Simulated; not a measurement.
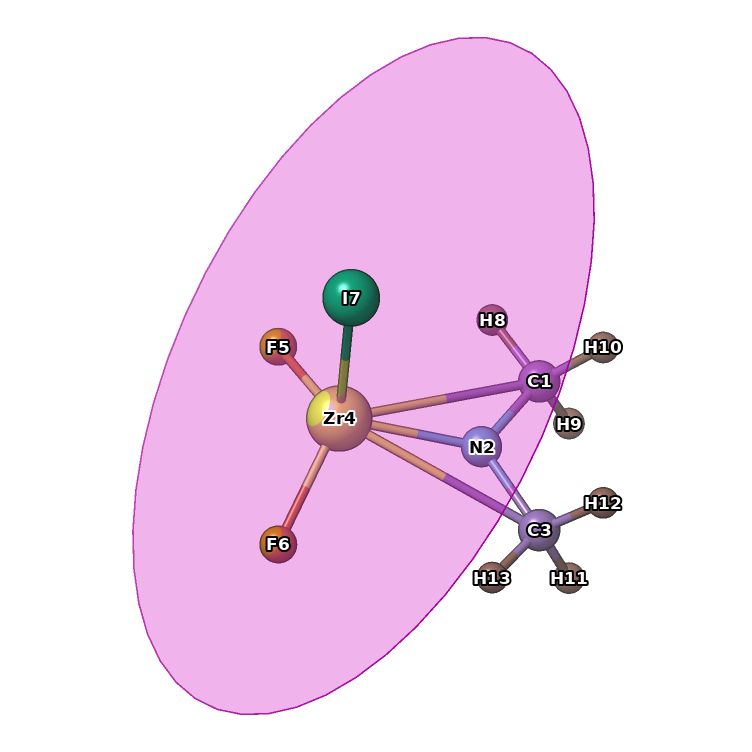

A disc through the centre of mass is drawn in. Depth is shown by fading: the farther an atom, the more it takes the colour of the background. Charge 0, singlet. Computed geometry: PBE0-D4/def2-TZVP optimisation.

Is the plane of the disc a mirror plane of the structure?

Answer. No. The point group is Cs, with 1 mirror plane, and this plane isn't one of its mirror planes.

Time and hardware: the PBE0-D4/def2-TZVP relaxation behind this took 2.3 min of wall time on one NVIDIA H100 GPU, with 2 threads of AMD EPYC 7R13. Shared host and GPU; development build.
